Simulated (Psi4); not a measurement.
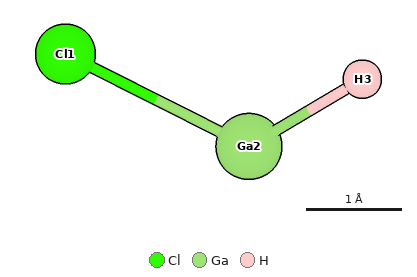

*The structure as given in the input (ball-and-stick view, seen at a tilt; atoms are numbered from 1 in the order of the input). Sticks mark near contacts.*

Bond lengths as drawn: Cl–Ga 2.17 Å and Ga–H 1.60 Å.

## GaHCl: field calculation

- system: GaHCl, multiplicity 2, SMILES [Cl][GaH]
- method: MP2/pcSseg-1, UHF, in an applied electric field (Psi4 1.11)

The geometry comes from this level: PBE0-D4/def2-TZVP.

Input file (job.py):
```python
import psi4

psi4.set_memory(1600000000)
psi4.set_num_threads(1)
psi4.core.set_output_file('run.log', False)

geom = psi4.geometry("""
0 2
Cl     2.89260378    -0.36150461     1.52255234
Ga    -0.62568832    -1.10265519    -0.43992824
H     -2.28751347     1.34170555    -1.10794643
units au
symmetry c1
no_reorient
no_com
""")

psi4.set_options({
    'reference': 'uhf',
    'mp2_type': 'df',
    'perturb_h': True,
    'perturb_with': 'dipole',
    'perturb_dipole': [0.0, 0.0, 0.02],
    'basis_guess': '3-21G',
})

e_tot, wfn = psi4.energy('mp2/pcSseg-1', molecule=geom, return_wfn=True)
print('E =', round(e_tot, 9))
```

Machine: 1 thread of Intel Xeon @ 2.50GHz (Skylake/Cascade Lake), 16 GiB of memory available, shared host.

Command:
```bash
python job.py
```

Output:
```
SCF Algorithm Type (re)set to DF.

  //>>>>>>>>>>>>>>>>>>>>>>>>>>>>>>>>>>>//
  //       Guess SCF, 3-21G Basis      //
  //<<<<<<<<<<<<<<<<<<<<<<<<<<<<<<<<<<<//

   => Loading Basis Set <=

    Name: 3-21G
    Role: ORBITAL
    Keyword: BASIS

         ---------------------------------------------------------
                           SCF Castup computation
         ---------------------------------------------------------
                                   SCF
                              UHF Reference
                        1 Threads,   1525 MiB Core
         ---------------------------------------------------------

  ==> Geometry <==

    Molecular point group: c1
    Full point group: C1

    Geometry (in Bohr), charge = 0, multiplicity = 2:

       Center              X                  Y                   Z               Mass
    ------------   -----------------  -----------------  -----------------  -----------------
         CL           2.892603780000    -0.361504610000     1.522552340000    34.968852682000
         GA          -0.625688320000    -1.102655190000    -0.439928240000    68.925573500000
         H           -2.287513470000     1.341705550000    -1.107946430000     1.007825032230

  Running in c1 symmetry.

  Rotational constants: A =      0.66676  B =      0.14320  C =      0.11788 [cm^-1]
  Rotational constants: A =  19988.99947  B =   4293.03870  C =   3534.03407 [MHz]
  Nuclear repulsion =  141.915869808918870

  Charge       = 0
  Multiplicity = 2
  Electrons    = 49
  Nalpha       = 25
  Nbeta        = 24

  ==> Algorithm <==

  SCF Algorithm Type is DF.
  DIIS enabled.
  MOM disabled.
  Fractional occupation disabled.
  Guess Type is SAD.
  Energy threshold   = 1.00e-08
  Density threshold  = 1.00e-08
  Integral threshold = 1.00e-12

  ==> Primary Basis <==

  Basis Set: 3-21G
    Blend: 3-21G
    Number of shells: 19
    Number of basis functions: 38
    Number of Cartesian functions: 38
    Spherical Harmonics?: false
    Max angular momentum: 2

   => Loading Basis Set <=

    Name: (3-21G AUX)
    Role: JKFIT
    Keyword: DF_BASIS_SCF

  ==> Integral Setup <==

  DFHelper Memory: AOs need 0.009 GiB; user supplied 1.118 GiB.
  SCF_SUBTYPE=INCORE selected. In-core MEM_DF algorithm will be used.
  Using in-core AOs.

  ==> MemDFJK: Density-Fitted J/K Matrices <==

    J tasked:                   Yes
    K tasked:                   Yes
    wK tasked:                   No
    Memory [MiB]:              1144
    Algorithm:                 Core
    Schwarz Cutoff:           1E-12
    Mask sparsity (%):       3.6011
    Fitting Condition:        1E-10

   => Auxiliary Basis Set <=

  Basis Set: (3-21G AUX)
    Blend: DEF2-UNIVERSAL-JKFIT
    Number of shells: 104
    Number of basis functions: 546
    Number of Cartesian functions: 546
    Spherical Harmonics?: false
    Max angular momentum: 5

  Perturbing V by 0.020000 mu(z).
  Minimum eigenvalue in the overlap matrix is 2.0568367972E-02.
  Reciprocal condition number of the overlap matrix is 5.7654473230E-03.
    Using symmetric orthogonalization.

  ==> Pre-Iterations <==

  SCF Guess: Superposition of Atomic Densities via on-the-fly atomic UHF (no occupation information).

   -------------------------
    Irrep   Nso     Nmo
   -------------------------
     A         38      38
   -------------------------
    Total      38      38
   -------------------------

  ==> Iterations <==

                           Total Energy        Delta E     RMS |[F,P]|

   @DF-UHF iter SAD: -2367.05233649437378   -2.36705e+03   0.00000e+00
   @DF-UHF iter   1: -2371.35795306847422   -4.30562e+00   2.51064e-02 DIIS/ADIIS
   @DF-UHF iter   2: -2371.76152106231075   -4.03568e-01   3.71891e-03 DIIS/ADIIS
   @DF-UHF iter   3: -2371.77450849813386   -1.29874e-02   1.15272e-03 DIIS/ADIIS
   @DF-UHF iter   4: -2371.77603088228489   -1.52238e-03   2.94292e-04 DIIS/ADIIS
   @DF-UHF iter   5: -2371.77633120269957   -3.00320e-04   9.41990e-05 DIIS
   @DF-UHF iter   6: -2371.77637402199844   -4.28193e-05   2.91377e-05 DIIS
   @DF-UHF iter   7: -2371.77637890442975   -4.88243e-06   1.24833e-05 DIIS
   @DF-UHF iter   8: -2371.77638015601042   -1.25158e-06   4.78528e-06 DIIS
   @DF-UHF iter   9: -2371.77638037515590   -2.19145e-07   1.75186e-06 DIIS
   @DF-UHF iter  10: -2371.77638040139664   -2.62407e-08   5.38751e-07 DIIS
   @DF-UHF iter  11: -2371.77638040328929   -1.89266e-09   1.15794e-07 DIIS
   @DF-UHF iter  12: -2371.77638040334296   -5.36602e-11   2.71044e-08 DIIS
   @DF-UHF iter  13: -2371.77638040334523   -2.27374e-12   6.59809e-09 DIIS
  Energy and wave function converged.

  ==> Post-Iterations <==

   @Spin Contamination Metric:   9.338657605E-03
   @S^2 Expected:                7.500000000E-01
   @S^2 Observed:                7.593386576E-01
   @S   Expected:                5.000000000E-01
   @S   Observed:                5.000000000E-01

    Orbital Energies [Eh]
    ---------------------

    Alpha Occupied:

       1A   -376.472850     2A   -104.091117     3A    -48.002740
       4A    -42.257437     5A    -42.257286     6A    -42.256360
       7A    -10.485445     8A     -7.949652     9A     -7.945526
      10A     -7.945223    11A     -6.387060    12A     -4.462984
      13A     -4.462461    14A     -4.459716    15A     -1.154205
      16A     -1.144879    17A     -1.141378    18A     -1.140978
      19A     -1.140359    20A     -1.075517    21A     -0.602583
      22A     -0.499515    23A     -0.472936    24A     -0.465873
      25A     -0.322688

    Alpha Virtual:

      26A      0.017948    27A      0.105417    28A      0.181294
      29A      0.214910    30A      0.306922    31A      0.310927
      32A      0.354367    33A      0.768947    34A      0.825025
      35A      0.837258    36A      0.942533    37A      1.330982
      38A      5.628191

    Beta Occupied:

       1A   -376.471094     2A   -104.090073     3A    -48.000642
       4A    -42.256467     5A    -42.255672     6A    -42.254154
       7A    -10.484219     8A     -7.946921     9A     -7.944868
      10A     -7.943525    11A     -6.381024    12A     -4.459889
      13A     -4.459164    14A     -4.453707    15A     -1.151050
      16A     -1.142502    17A     -1.137834    18A     -1.137069
      19A     -1.136215    20A     -1.067243    21A     -0.565280
      22A     -0.472977    23A     -0.468616    24A     -0.440939

    Beta Virtual:

      25A      0.010399    26A      0.046015    27A      0.121360
      28A      0.201757    29A      0.249960    30A      0.321331
      31A      0.355549    32A      0.381715    33A      0.771599
      34A      0.827209    35A      0.844043    36A      0.949525
      37A      1.371431    38A      5.643380

    Final Occupation by Irrep:
              A
    DOCC [    24 ]
    SOCC [     1 ]
    NA   [    25 ]
    NB   [    24 ]

  @DF-UHF Final Energy: -2371.77638040334523

   => Energetics <=

    Nuclear Repulsion Energy =            141.9158698089188704
    One-Electron Energy =               -3590.6665906433299824
    Two-Electron Energy =                1076.9743404310656842
    Total Energy =                      -2371.7763804033452288

  UHF NO Occupations:
  HONO-2 :   23  A 1.9996962
  HONO-1 :   24  A 1.9958266
  HONO-0 :   25  A 1.0000000
  LUNO+0 :   26  A 0.0041734
  LUNO+1 :   27  A 0.0003038
  LUNO+2 :   28  A 0.0001242
  LUNO+3 :   29  A 0.0000647

Computation Completed

  //>>>>>>>>>>>>>>>>>>>>>>>>>>>>>>>>>>>//
  //                SCF                //
  //<<<<<<<<<<<<<<<<<<<<<<<<<<<<<<<<<<<//

   => Loading Basis Set <=

    Name: PCSSEG-1
    Role: ORBITAL
    Keyword: BASIS

         ---------------------------------------------------------
                                   SCF
                              UHF Reference
                        1 Threads,   1525 MiB Core
         ---------------------------------------------------------

  ==> Geometry <==

    Molecular point group: c1
    Full point group: C1

    Geometry (in Bohr), charge = 0, multiplicity = 2:

       Center              X                  Y                   Z               Mass
    ------------   -----------------  -----------------  -----------------  -----------------
         CL           2.892603780000    -0.361504610000     1.522552340000    34.968852682000
         GA          -0.625688320000    -1.102655190000    -0.439928240000    68.925573500000
         H           -2.287513470000     1.341705550000    -1.107946430000     1.007825032230

  Running in c1 symmetry.

  Rotational constants: A =      0.66676  B =      0.14320  C =      0.11788 [cm^-1]
  Rotational constants: A =  19988.99947  B =   4293.03870  C =   3534.03407 [MHz]
  Nuclear repulsion =  141.915869808918870

  Charge       = 0
  Multiplicity = 2
  Electrons    = 49
  Nalpha       = 25
  Nbeta        = 24

  ==> Algorithm <==

  SCF Algorithm Type is DF.
  DIIS enabled.
  MOM disabled.
  Fractional occupation disabled.
  Guess Type is SAD.
  Energy threshold   = 1.00e-08
  Density threshold  = 1.00e-08
  Integral threshold = 1.00e-12

  ==> Primary Basis <==

  Basis Set: PCSSEG-1
    Blend: PCSSEG-1
    Number of shells: 28
    Number of basis functions: 70
    Number of Cartesian functions: 74
    Spherical Harmonics?: true
    Max angular momentum: 2

   => Loading Basis Set <=

    Name: (PCSSEG-1 AUX)
    Role: JKFIT
    Keyword: DF_BASIS_SCF

  Computing basis projection from 3-21G to PCSSEG-1

  ==> Integral Setup <==

  DFHelper Memory: AOs need 0.017 GiB; user supplied 1.118 GiB.
  SCF_SUBTYPE=INCORE selected. In-core MEM_DF algorithm will be used.
  Using in-core AOs.

  ==> MemDFJK: Density-Fitted J/K Matrices <==

    J tasked:                   Yes
    K tasked:                   Yes
    wK tasked:                   No
    Memory [MiB]:              1144
    Algorithm:                 Core
    Schwarz Cutoff:           1E-12
    Mask sparsity (%):       4.8980
    Fitting Condition:        1E-10

   => Auxiliary Basis Set <=

  Basis Set: (PCSSEG-1 AUX)
    Blend: DEF2-UNIVERSAL-JKFIT
    Number of shells: 104
    Number of basis functions: 412
    Number of Cartesian functions: 546
    Spherical Harmonics?: true
    Max angular momentum: 5

  Perturbing V by 0.020000 mu(z).
  Minimum eigenvalue in the overlap matrix is 1.9559028070E-02.
  Reciprocal condition number of the overlap matrix is 5.7058159087E-03.
    Using symmetric orthogonalization.

  ==> Pre-Iterations <==

  SCF Guess: Orbitals guess was supplied from a previous computation.

   -------------------------
    Irrep   Nso     Nmo
   -------------------------
     A         70      70
   -------------------------
    Total      70      70
   -------------------------

  ==> Iterations <==

                           Total Energy        Delta E     RMS |[F,P]|

   @DF-UHF iter   0: -2382.74745562090493   -2.38275e+03   3.66050e-02
   @DF-UHF iter   1: -2383.05783352168601   -3.10378e-01   9.91784e-03 DIIS/ADIIS
   @DF-UHF iter   2: -2383.08884145711409   -3.10079e-02   6.08624e-03 DIIS/ADIIS
   @DF-UHF iter   3: -2383.11380013694270   -2.49587e-02   4.14498e-04 DIIS/ADIIS
   @DF-UHF iter   4: -2383.11395580254566   -1.55666e-04   3.82916e-05 DIIS
   @DF-UHF iter   5: -2383.11396450312941   -8.70058e-06   1.38087e-05 DIIS
   @DF-UHF iter   6: -2383.11396628076091   -1.77763e-06   6.10254e-06 DIIS
   @DF-UHF iter   7: -2383.11396689161620   -6.10855e-07   2.87487e-06 DIIS
   @DF-UHF iter   8: -2383.11396707852828   -1.86912e-07   1.61239e-06 DIIS
   @DF-UHF iter   9: -2383.11396715930869   -8.07804e-08   6.49462e-07 DIIS
   @DF-UHF iter  10: -2383.11396717183015   -1.25215e-08   2.10153e-07 DIIS
   @DF-UHF iter  11: -2383.11396717284151   -1.01136e-09   7.13927e-08 DIIS
   @DF-UHF iter  12: -2383.11396717293110   -8.95852e-11   1.94843e-08 DIIS
   @DF-UHF iter  13: -2383.11396717293701   -5.91172e-12   8.20166e-09 DIIS
  Energy and wave function converged.

  ==> Post-Iterations <==

   @Spin Contamination Metric:   1.049631796E-02
   @S^2 Expected:                7.500000000E-01
   @S^2 Observed:                7.604963180E-01
   @S   Expected:                5.000000000E-01
   @S   Observed:                5.000000000E-01

    Orbital Energies [Eh]
    ---------------------

    Alpha Occupied:

       1A   -378.761504     2A   -104.838296     3A    -48.111388
       4A    -42.478610     5A    -42.477897     6A    -42.476516
       7A    -10.550051     8A     -8.031419     9A     -8.028341
      10A     -8.028159    11A     -6.404038    12A     -4.518515
      13A     -4.516822    14A     -4.512691    15A     -1.239798
      16A     -1.234230    17A     -1.230907    18A     -1.229678
      19A     -1.227828    20A     -1.078452    21A     -0.609294
      22A     -0.504715    23A     -0.478314    24A     -0.472653
      25A     -0.328135

    Alpha Virtual:

      26A      0.023506    27A      0.121865    28A      0.171656
      29A      0.256158    30A      0.341117    31A      0.362138
      32A      0.386860    33A      0.411435    34A      0.434624
      35A      0.470140    36A      0.490911    37A      0.502869
      38A      0.703174    39A      0.714715    40A      0.735946
      41A      0.851269    42A      0.864059    43A      0.984563
      44A      1.000162    45A      1.069757    46A      1.074931
      47A      1.289485    48A      1.527749    49A      1.544138
      50A      1.555188    51A      1.597548    52A      1.730034
      53A      2.246217    54A      2.280723    55A      2.781176
      56A      4.257564    57A      4.267341    58A      4.295939
      59A      5.122368    60A      5.201823    61A      5.401625
      62A     20.365469    63A     20.372803    64A     20.411317
      65A     29.149405    66A     29.197427    67A     29.306397
      68A    131.354249    69A    131.389337    70A    131.469140

    Beta Occupied:

       1A   -378.759259     2A   -104.837125     3A    -48.109777
       4A    -42.478482     5A    -42.476540     6A    -42.475128
       7A    -10.548847     8A     -8.028520     9A     -8.027715
      10A     -8.026257    11A     -6.398461    12A     -4.516400
      13A     -4.513710    14A     -4.508599    15A     -1.238245
      16A     -1.232859    17A     -1.228535    18A     -1.227635
      19A     -1.224937    20A     -1.069966    21A     -0.574543
      22A     -0.478493    23A     -0.474820    24A     -0.448697

    Beta Virtual:

      25A      0.015692    26A      0.050721    27A      0.138959
      28A      0.207450    29A      0.275815    30A      0.367009
      31A      0.393893    32A      0.398090    33A      0.423938
      34A      0.465977    35A      0.494621    36A      0.521491
      37A      0.524897    38A      0.714192    39A      0.723563
      40A      0.742030    41A      0.857113    42A      0.891231
      43A      0.987688    44A      1.004966    45A      1.074492
      46A      1.086765    47A      1.298468    48A      1.545353
      49A      1.565260    50A      1.567120    51A      1.614029
      52A      1.741234    53A      2.274897    54A      2.309410
      55A      2.803220    56A      4.258340    57A      4.270786
      58A      4.299439    59A      5.128226    60A      5.216493
      61A      5.405509    62A     20.365879    63A     20.374403
      64A     20.413354    65A     29.150890    66A     29.201593
      67A     29.306702    68A    131.354884    69A    131.391622
      70A    131.469537

    Final Occupation by Irrep:
              A
    DOCC [    24 ]
    SOCC [     1 ]
    NA   [    25 ]
    NB   [    24 ]

  @DF-UHF Final Energy: -2383.11396717293701

   => Energetics <=

    Nuclear Repulsion Energy =            141.9158698089188704
    One-Electron Energy =               -3603.7878695591507494
    Two-Electron Energy =                1078.7580325772946708
    Total Energy =                      -2383.1139671729370093

  UHF NO Occupations:
  HONO-2 :   23  A 1.9995880
  HONO-1 :   24  A 1.9954962
  HONO-0 :   25  A 1.0000000
  LUNO+0 :   26  A 0.0045038
  LUNO+1 :   27  A 0.0004120
  LUNO+2 :   28  A 0.0001919
  LUNO+3 :   29  A 0.0000870

Computation Completed

Properties will be evaluated at   0.000000,   0.000000,   0.000000 [a0]

Properties computed using the SCF density matrix

 Multipole Moments:

 ------------------------------------------------------------------------------------
     Multipole            Electronic (a.u.)      Nuclear  (a.u.)        Total (a.u.)
 ------------------------------------------------------------------------------------

 L = 1.  Multiply by 2.5417464519 to convert [e a0] to [Debye]
 Dipole X            :        -28.3968267           27.4904129           -0.9064139
 Dipole Y            :         38.6875141          -38.9861837           -0.2986696
 Dipole Z            :        -12.3331767           11.1376679           -1.1955088
 Magnitude           :                                                    1.5297160

 ------------------------------------------------------------------------------------

	total time  =          2 seconds =       0.03 minutes

  //>>>>>>>>>>>>>>>>>>>>>>>>>>>>>>>>>>>//
  //               DFMP2               //
  //<<<<<<<<<<<<<<<<<<<<<<<<<<<<<<<<<<<//

   => Loading Basis Set <=

    Name: (PCSSEG-1 AUX)
    Role: RIFIT
    Keyword: DF_BASIS_MP2

	 --------------------------------------------------------
	                          DF-MP2
	      2nd-Order Density-Fitted Moller-Plesset Theory
	              UMP2 Wavefunction,   1 Threads

	 --------------------------------------------------------

	 --------------------------------------------------------
	                 NBF =    70, NAUX =   203
	 --------------------------------------------------------
	   CLASS    FOCC     OCC    AOCC    AVIR     VIR    FVIR
	   ALPHA       0      25      25      45      45       0
	    BETA       0      24      24      46      46       0
	 --------------------------------------------------------

	-----------------------------------------------------------
	 ==================> DF-MP2 Energies <====================
	-----------------------------------------------------------
	 Reference Energy          =   -2383.1139671729370093 [Eh]
	 Singles Energy            =      -0.0000000000000000 [Eh]
	 Same-Spin Energy          =      -0.1792164591371608 [Eh]
	 Opposite-Spin Energy      =      -0.3810400430849147 [Eh]
	 Correlation Energy        =      -0.5602565022220756 [Eh]
	 Total Energy              =   -2383.6742236751592827 [Eh]
	-----------------------------------------------------------
	 ================> DF-SCS-MP2 Energies <==================
	-----------------------------------------------------------
	 SCS Same-Spin Scale       =       0.3333333333333333 [-]
	 SCS Opposite-Spin Scale   =       1.2000000000000000 [-]
	 SCS Same-Spin Energy      =      -0.0597388197123869 [Eh]
	 SCS Opposite-Spin Energy  =      -0.4572480517018976 [Eh]
	 SCS Correlation Energy    =      -0.5169868714142846 [Eh]
	 SCS Total Energy          =   -2383.6309540443512560 [Eh]
	-----------------------------------------------------------

	total time  =          0 seconds =       0.00 minutes
```

Standard output:
```
E = -2383.674223675
```

Key numbers:

```tsv
quantity	value
outcome	converged
total energy	−2383.674224 hartree
SCF energy	−2383.113967 hartree
MP2 energy	−2383.674224 hartree
correlation energy	−0.560257 hartree
basis functions	70
⟨S²⟩	0.760
wall time	2.7 s
peak memory	0.22 GiB
```

Settings chosen away from the usual ones: basis_guess set to 3-21G.
